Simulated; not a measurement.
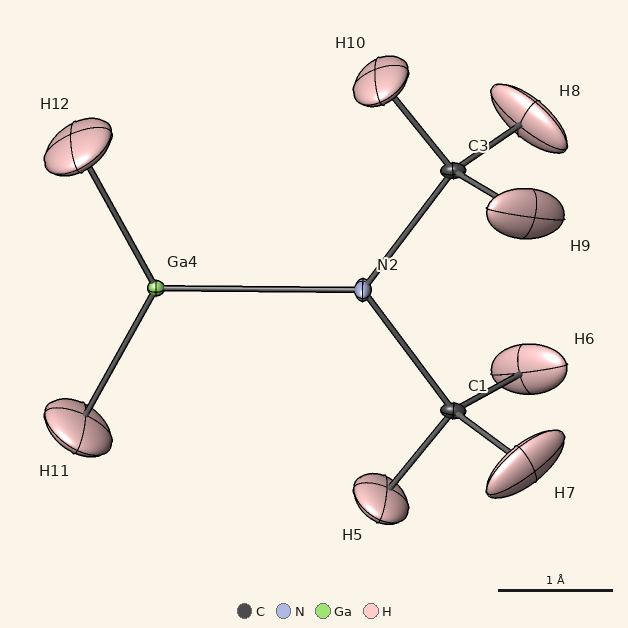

Displacement ellipsoids at the 50 % level, from the internal vibrations of the free molecule (harmonic, no overall translation or rotation; no half-axis is drawn under 0.075 Å). Vibrations computed with RKS PBE0-D4/def2-TZVP. Temperature: 400 K.

### Which atom moves most?

H11, H12, with U_eq = 0.0423 Å².

### Does H6 move more along its bond or across it?

Across it: the root-mean-square amplitude is 0.087 Å along the bond and up to 0.284 Å across, since bending and torsion are softer than stretching.

Give the displacement parameters, one line for each set of equivalent atoms.

```tsv
atom	U_eq (Å²)	rms amplitudes (Å)
C1, C3	0.0027	0.034, 0.042, 0.071
N2	0.0049	0.036, 0.056, 0.101
Ga4	0.00024	0.011, 0.014, 0.020
H5, H10	0.0330	0.083, 0.169, 0.252
H6, H7, H8, H9	0.0366	0.087, 0.147, 0.284
H11, H12	0.0423	0.092, 0.212, 0.271
```

Run time: a run of the PBE0-D4/def2-TZVP vibrational analysis behind this (12 atoms in its input) took 2.8 min of wall time on 4 threads of Arm Neoverse V1. The host was shared, and the program was a development build.
